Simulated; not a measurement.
**Cu$_{2}$F (doublet): density, localisation and related maps**

Input

```
crystal:
  periodic: [false, false, false]
  atoms:
    - {symbol: Cu, position_ang: [0.213969, 0.508936, 1.148362]}
    - {symbol: Cu, position_ang: [0.647454, 0.049359, -1.096300]}
    - {symbol: F, position_ang: [-0.861424, -0.558285, -0.052062]}
basis:
  gaussian: {orbitals: def2-TZVP, initial_orbitals: start.molden}
magnetization: {spin_polarized: true, initial_magnetization: 1}
hamiltonian: {xc: pbe0, dispersion: d4}
output: {orbitals: {seedname: orbitals}}
```

Command:

```sh
dft run in.yaml --threads 4 --pin off --events-out ev --progress --plain --max-ram 3916MiB
```

Geometry: r2SCAN-D4/def2-TZVP.

These are results of UKS PBE0-D4/def2-TZVP, not measurements.

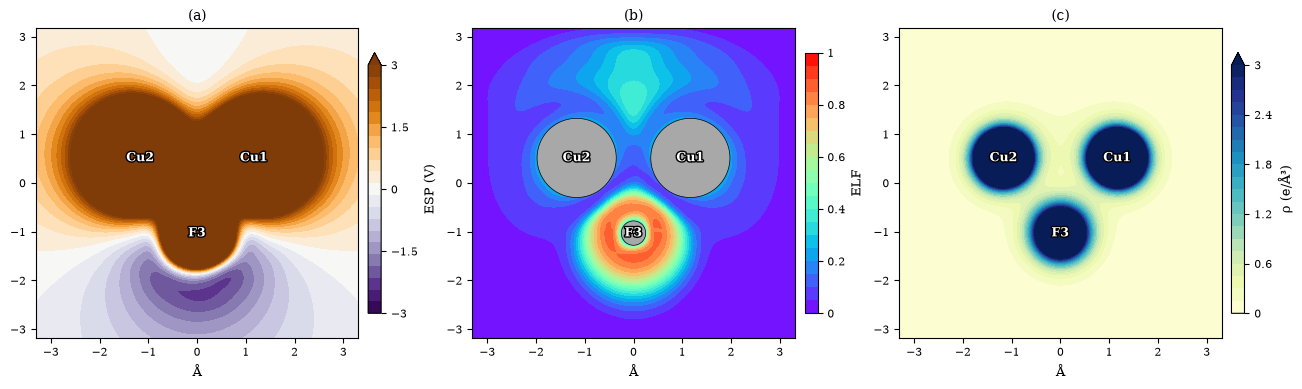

Figure 1. (a) molecular electrostatic potential; (b) ELF; (c) total electron density on the molecular plane. Grey discs cover the atomic cores in the ELF map.

### Describe what can be read from this map.

- The plane passes through Cu and F nuclei.
- Cu–F (1.93 Å): the density is about 0.55 e/Å³ at the midpoint; the ELF peaks at about 0.85 in the valence shell of F, 0.5 Å from its nucleus, and is about 0.10 at the midpoint.
- Cu–Cu (2.33 Å): ρ at the midpoint is about 0.31 e/Å³; the ELF is about 0.10 at the midpoint.
- In this plane, outside the dense part of the molecule, the potential is most negative (−2.2 V) near F3.

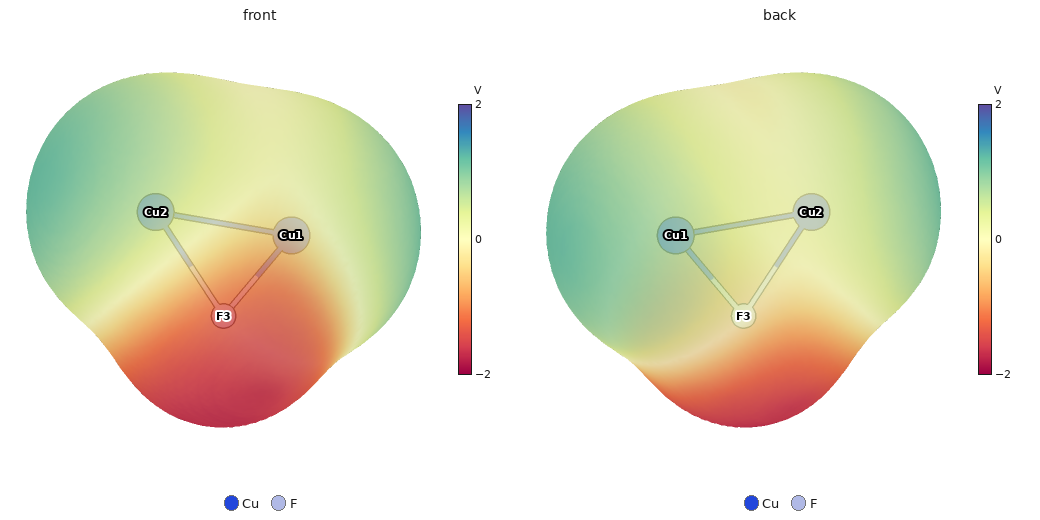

Figure 2. The electrostatic potential painted on the density surface at 0.001 e/bohr³, seen from the front and from behind; the colour scale runs from red (negative) to blue (positive).

### Where is the surface potential most negative and most positive?

The most negative region (about −1.7 V, or −39 kcal/mol for a unit charge) lies over F3, the most positive (about +1.2 V, or +28 kcal/mol for a unit charge) over Cu1 and Cu2.

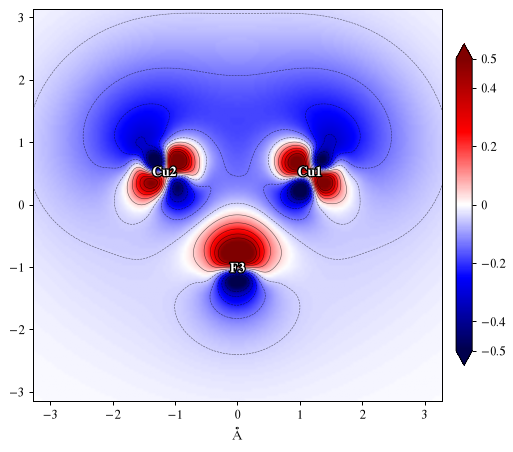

Figure 3. The HOMO (α) on the molecular plane (values in Å⁻³ᐟ²; the overall sign is arbitrary).

### What is the character of this orbital?

Its weight (Hirshfeld) is mainly on Cu1 (about 45 %), Cu2 (about 45 %) and F3 (about 10 %). Its energy is −5.11 eV.

Cost: the PBE0-D4/def2-TZVP single point behind this (3 atoms in its input) took 4.9 s (wall time) on 4 threads of Arm Neoverse V1. The host was shared, and the program was a development build.
